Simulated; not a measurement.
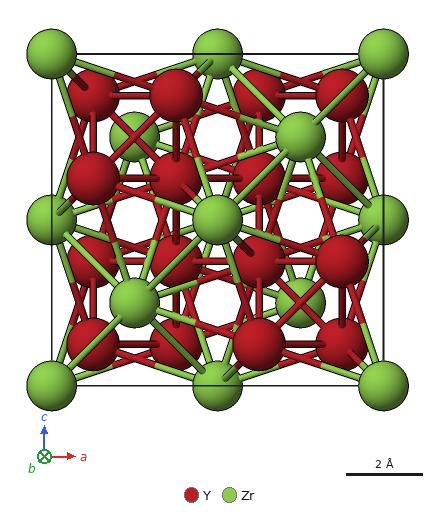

Starting structure of a crystal of Y2Zr (a generated structure, set up in Fd-3m). The picture is a ball-and-stick view of the conventional cell (4 times the calculation's cell), seen along the b axis. Lengths and directions refer to the drawn axes.

All numbers below come from an electronic-structure code, DFT, PAW plane waves, r2SCAN.

Input file:
```yaml
crystal:
  lattice:
    - [0.0, 4.421153, 4.421153]
    - [4.421153, 0.0, 4.421153]
    - [4.421153, 4.421153, 0.0]
  atoms:
    - { symbol: "Y", position: [0.625, 0.625, 0.625] }
    - { symbol: "Y", position: [0.125, 0.625, 0.625] }
    - { symbol: "Y", position: [0.625, 0.625, 0.125] }
    - { symbol: "Y", position: [0.625, 0.125, 0.625] }
    - { symbol: Zr, position: [0.0, 0.0, 0.0] }
    - { symbol: Zr, position: [0.25, 0.25, 0.25] }
  symmetry: { tolerance: 0.0003 }
kpoints:
  mp_grid: { grid: [4, 4, 4], shift: [0, 0, 0] }
magnetization:
  spin_polarized: false
scf:
  occupations: { method: gaussian, width: 0.207 }
hamiltonian:
  pseudopotentials: { kind: paw }
  xc: r2scan
basis:
  ecutwfc: 500
output:
  forces: true
  stress: true
  eigenvalues: true
  write_density: true
  write_potential: true
  elf: true
  volumetric_format: npy
relax:
  max_steps: 40
  cell: {}
```

Command:
```bash
dft run input.yaml --threads 1 --pin off --max-ram 2560MiB --backend cpu --events-out ev --progress --plain --runs-dir out
```

Predict the outcome.

After 2 accepted moves (3 points after the start) the energy has fallen by 2.9 meV per atom. All forces vanish by symmetry, so only the cell relaxes. Pressure: 1.27 GPa at the start and −0.01 GPa at the end. At 1 point the geometry stayed and the basis and grid were re-selected for the new cell (energy shift of 0.2 meV per atom at most each time). No atom moves by more than 0.005 Å relative to the cell. Cell: a = b = c 8.842 → 8.918 Å (+0.9 %). Volume +2.6 %. Among the contacts that change: Zr5–Zr6 3.829 → 3.862 Å, Y1–Zr5 3.666 → 3.697 Å, Y1–Y2 3.126 → 3.153 Å. The space group stays Fd-3m (No. 227). The run took of the order of 20 core-seconds on a shared host.

Final geometry:

```xyz
6
Lattice="0.0000 4.4589 4.4589 4.4589 0.0000 4.4589 4.4589 4.4589 0.0000" Properties=species:S:1:pos:R:3 pbc="T T T"
Y     5.5737    5.5737    5.5737
Y     5.5737    3.3442    3.3442
Y     3.3442    3.3442    5.5737
Y     3.3442    5.5737    3.3442
Zr    0.0000    0.0000    0.0000
Zr    2.2295    2.2295    2.2295
```

The end point in the same view:

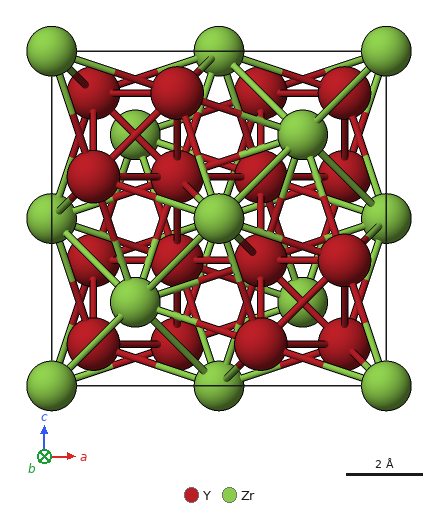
